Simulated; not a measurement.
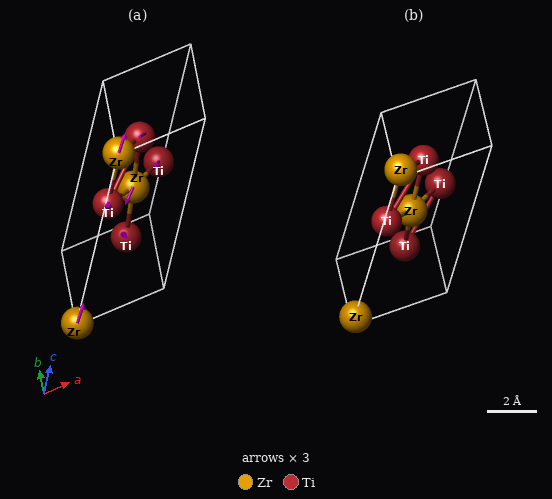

The structure of a crystal of ZrTi$_{2}$ (a generated structure, set up in P1) (coarse preliminary run) before (left) and after (right) a relaxation, at one scale. The purple arrows give the displacements (the part carried along by the change of the cell is left out), 3 times their true length.

The picture is a ball-and-stick view of the cell of the calculation, reduced to other axes, seen from a free direction. Lengths and directions refer to the drawn axes.

Level of theory: DFT PBE, scalar-relativistic, plane waves, PAW.

Input file:
```yaml
crystal:
  lattice:
    - [0.0297414011, -3.234060089, -3.1607945755]
    - [-3.2172707033, 0.0178690736, -3.148922248]
    - [3.2947335524, 3.2759059558, -6.3931764188]
  atoms:
    - { symbol: Zr, position: [0.5088417084, 0.4998565596, 0.5095851953] }
    - { symbol: Zr, position: [0.9807332719, -0.0164656068, -0.0024683642] }
    - { symbol: Ti, position: [0.6810109223, 0.642198066, 0.109464562] }
    - { symbol: Ti, position: [0.1414916211, 0.101116527, 0.6081710063] }
    - { symbol: Ti, position: [0.8380422685, 0.9046922352, 0.3743046959] }
    - { symbol: Ti, position: [0.3498802077, 0.3686022191, 0.9009429047] }
basis:
  ecutwfc: 420
kpoints:
  mp_grid: { grid: [6, 6, 6] }
hamiltonian:
  xc: pbe
scf:
  occupations: { method: gaussian, width: 0.2 }
  lower_state_search: "off"
output:
  forces: true
  stress: true
  eigenvalues: true
relax:
  adjacent_minimum: "off"
  f_tol: 0.025
  max_steps: 60
  cell: { stress_tol: 0.25 }
```

Launched with:
```bash
dft run input.yaml --threads 1 --pin off --max-ram 2048MiB --backend cpu --events-out ev --progress --plain --runs-dir out
```

Describe what moved and what it gained.

The run was cut off at its time limit before the relaxation converged, so the last structure is only a point on the way. After 3 geometry steps the energy has fallen by 279 meV per atom. The largest force component goes from 1.4 to 1 eV/Å. Pressure: 1.39 GPa at the start and −0.34 GPa at the end. Ti3 moves most relative to the cell: 0.43 Å along [2 2 −1]. Largest moves by element: Ti 0.43 Å, Zr 0.29 Å. The drawn cell changes as follows: a 4.502 → 4.724 Å (+4.9 %), b 4.522 → 4.422 Å (−2.2 %), c 7.903 → 7.106 Å (−10.1 %), α 74.2° → 82.6°, β 74.4° → 76.3°, γ 61.2° → 64.4°; the volume changes by −2.9 %. Near-neighbour distances that change, for instance: Zr2–Ti3 2.367 → 2.806 Å, Ti4–Ti6 3.387 → 2.972 Å, Ti3–Ti6 3.269 → 2.892 Å, Zr1–Ti5 2.716 → 3.057 Å. Bond angles that change, for instance: Zr1–Ti6–Zr2 103.0° → 80.3°, Zr1–Ti4–Zr2 103.0° → 80.5°, Zr2–Ti4–Ti5 122.3° → 101.0°. The space group stays P1 (No. 1).

Run time: the PBE cell relaxation behind this (6 atoms in its input) was stopped at its time limit after 7.2 min of wall time on one thread of Arm Neoverse V1, with a peak memory of 0.74 GiB. The host was shared, and the program was a development build.
